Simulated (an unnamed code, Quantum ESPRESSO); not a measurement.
# In2Se2, 1 layer, rectangular cell: the gap along the path at a withheld member of a series

**Set-up.** Quantum ESPRESSO 7.5, PBE, GBRV ultrasoft. Cell and atoms are first relaxed; each strained cell is then held, the other axis too, and the atoms relax in it. A periodic run with 15 Å of vacuum in the starting cell gives the vacuum levels, and bands follow along a path. The series steps strain along the second axis.

```tsv
strain along the second axis	gap along the path (eV)
-4 %	1.707
-3 %	1.633
-2 %	1.558
-1 %	1.479
0 %	1.397
1 %	1.311
2 %	1.226
4 %	1.054
```

To predict: What is the gap along the path at 3 %?

**Worked estimate.** The rows at 2 % and 4 % give a slope of (1.054 − (1.226))/(4 − (2)) = −0.086, so a straight line gives 1.140 eV. A parabola through these and the row at 1 % gives 1.140 eV.

**Check.** 1.138 eV. The line misses by +0.002 and the parabola by +0.002 eV. Both misses are under 5 % of the step from the nearer row.

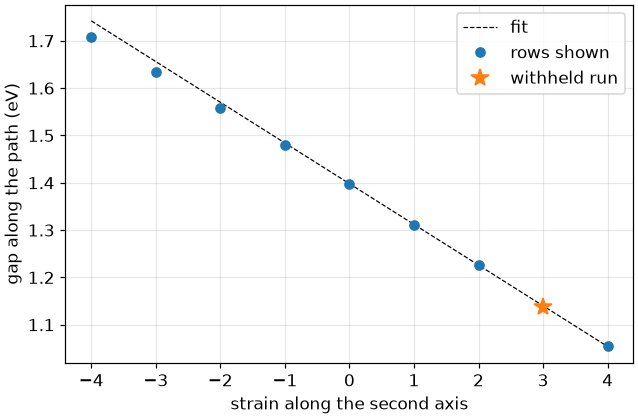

The rows shown, the fit and the withheld run.

**Limits.** Semilocal gaps are too small; the 1×1 cell can't ripple over many cells under compression as a free sheet would. No spin-orbit coupling.

Measured cost of this study's runs, whether or not they are used above (PBE, InSe, 8 atoms), all on 4 MPI ranks of Arm Neoverse V2, shared host:

| program | run | k-mesh | cutoff | runs | wall time |
| --- | --- | --- | --- | --- | --- |
| Quantum ESPRESSO's pw.x | relaxation of atoms | 8×4×1 | 50 Ry | 9 | 2 to 19 min each |
| Quantum ESPRESSO's pw.x | SCF | 8×4×1 | 40 Ry | 9 | 71 to 87 s each |
| Quantum ESPRESSO's pp.x | post-processing | – | – | 9 | 1.2 to 1.3 s each |
| Quantum ESPRESSO's pw.x | bands at fixed density | – | 40 Ry | 9 | 3.5 to 3.8 min each |

Each time is that of one step. Some steps read the files of earlier runs, which need not all be listed here.

[Logs are printed without paths, hosts, clocks, repeated set-up lines and the standing remarks that a program may print on its own settings, such as how far it seeks lower states.]
